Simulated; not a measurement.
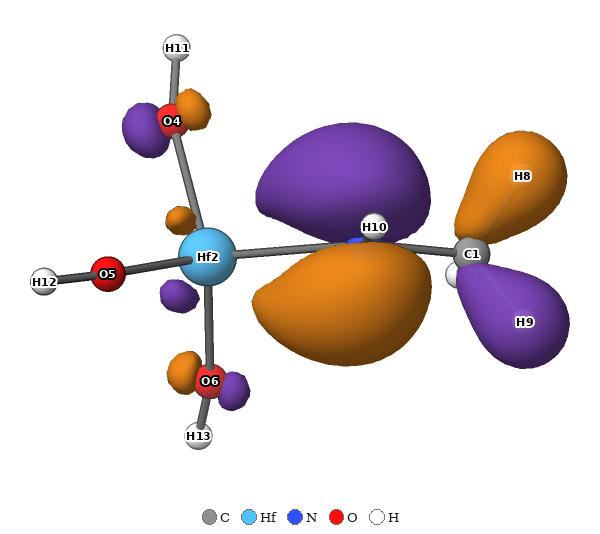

CH₇HfNO₃. The HOMO at ±0.15 Å⁻³ᐟ² (orange and purple are the two phases), seen from one side.

Geometry: PBE0-D4/def2-SVP; core potentials replace the inner electrons of Hf.

Method: isolated molecule in a Gaussian basis; Kohn-Sham density functional theory, functional PBE0.

```json
{"atom": "C", "x (Å)": "0.8431", "y (Å)": "-1.3893", "z (Å)": "1.0448"}
{"atom": "Hf", "x (Å)": "-0.6136", "y (Å)": "0.7963", "z (Å)": "-0.6926"}
{"atom": "N", "x (Å)": "0.8109", "y (Å)": "-0.5553", "z (Å)": "-0.1328"}
{"atom": "O", "x (Å)": "-2.1662", "y (Å)": "-0.1432", "z (Å)": "-1.3800"}
{"atom": "O", "x (Å)": "0.2143", "y (Å)": "1.8578", "z (Å)": "-2.0842"}
{"atom": "O", "x (Å)": "-1.1384", "y (Å)": "1.7643", "z (Å)": "0.9013"}
{"atom": "H", "x (Å)": "-0.0293", "y (Å)": "-1.1797", "z (Å)": "1.6869"}
{"atom": "H", "x (Å)": "0.8085", "y (Å)": "-2.4719", "z (Å)": "0.8143"}
{"atom": "H", "x (Å)": "1.7379", "y (Å)": "-1.2165", "z (Å)": "1.6734"}
{"atom": "H", "x (Å)": "1.6175", "y (Å)": "-0.7220", "z (Å)": "-0.7309"}
{"atom": "H", "x (Å)": "-2.7632", "y (Å)": "-0.8307", "z (Å)": "-1.6645"}
{"atom": "H", "x (Å)": "0.3897", "y (Å)": "2.4843", "z (Å)": "-2.7819"}
{"atom": "H", "x (Å)": "-1.5499", "y (Å)": "2.2862", "z (Å)": "1.5847"}
```

> Describe this orbital and give its energy.

Its weight (Hirshfeld) is mainly on N3 (about 55 %), Hf2 (about 10 %) and C1 (about 10 %). Its energy is −6.39 eV.

Cost: the run behind this (13 atoms in its input) took 13 s of wall time on 2 threads of Intel Xeon Platinum 8259CL (Skylake/Cascade Lake). Command: `dft run input.yaml --threads 2 --pin off --max-ram 6090MiB --events-out events.jsonl --progress --plain --runs-dir runs`. The host was shared, so the time is rough. The program was a development build.
